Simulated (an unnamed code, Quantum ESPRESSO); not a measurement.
# hBN, 2 layers, AA' stacking against a metal electrode: the electrode's level over the Fermi level at a withheld member of a series

**Set-up.** Quantum ESPRESSO 7.5, PBE, GBRV ultrasoft. The slab is relaxed neutral under PBE-D3(BJ), then held. ESM with bc3: vacuum below and a metal electrode about 6 Å above the top atoms. Fermi-Dirac smearing of 0.004 Ry and a dense mesh. Charges are set per cell from the starting area. The series steps the charge of the slab (positive: electrons removed).

| charge of the slab | electrode's level over the Fermi level (eV) |
| --- | --- |
| 1 ×10¹³ e/cm² | 6.635 |
| 2 ×10¹³ e/cm² | 7.574 |
| 3 ×10¹³ e/cm² | 8.493 |
| 4.5 ×10¹³ e/cm² | 9.864 |
| 6 ×10¹³ e/cm² | 11.230 |
| 7 ×10¹³ e/cm² | 12.140 |

To predict: What is the electrode's level over the Fermi level at 8 ×10¹³ e/cm²?

**Fit.** The rows at 6 ×10¹³ e/cm² and 7 ×10¹³ e/cm² give a slope of (12.140 − (11.230))/(7 − (6)) = 0.91, so a straight line gives 13.050 eV. A parabola through these and the row at 4.5 ×10¹³ e/cm² gives 13.049 eV.

**The withheld run.** 13.051 eV. The line misses by −0.001 and the parabola by −0.002 eV. Both misses are under 5 % of the step from the nearer row.

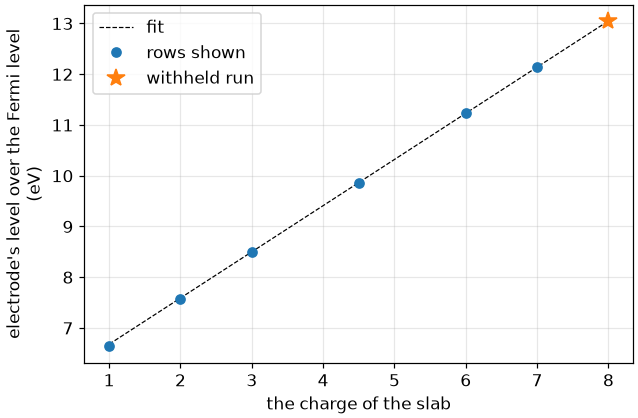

The rows shown, the fit and the withheld run.

Caveats: Vacuum fills the gap; ions don't answer the charge; added electrons can spill towards the electrode at the most negative charges. Members without a usable value, or on the other side of zero field or charge, are not listed.

Measured cost of this study's runs, whether or not they are used above (Quantum ESPRESSO's pw.x, SCF, PBE, BN, 4 atoms, k-mesh 36×36×1, cutoff 40 Ry): 10 runs, 24 to 35 s each, on 4 MPI ranks of AMD EPYC 7B13 (Zen 3), shared host.
